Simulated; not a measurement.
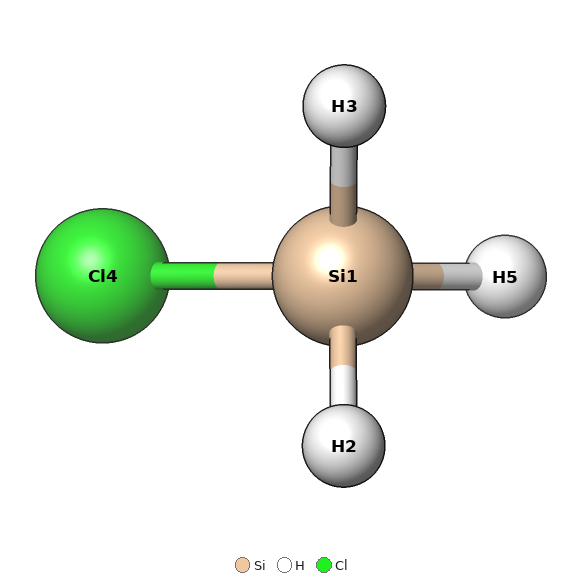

Atoms carry their numbers in the input. Computed geometry: PBE0-D4/def2-TZVP optimisation.

Question: How are the neighbours of atom 1 arranged?

Answer: Si1 has 4 neighbours (H2 at 1.48, H3 at 1.48, Cl4 at 2.05, H5 at 1.48 Å); the arrangement is tetrahedral.

Run time: the PBE0-D4/def2-TZVP relaxation behind this (5 atoms in its input) took 4.4 s (wall time) on 2 threads of Arm Neoverse V1. The host was shared with other jobs. The program was a development build.
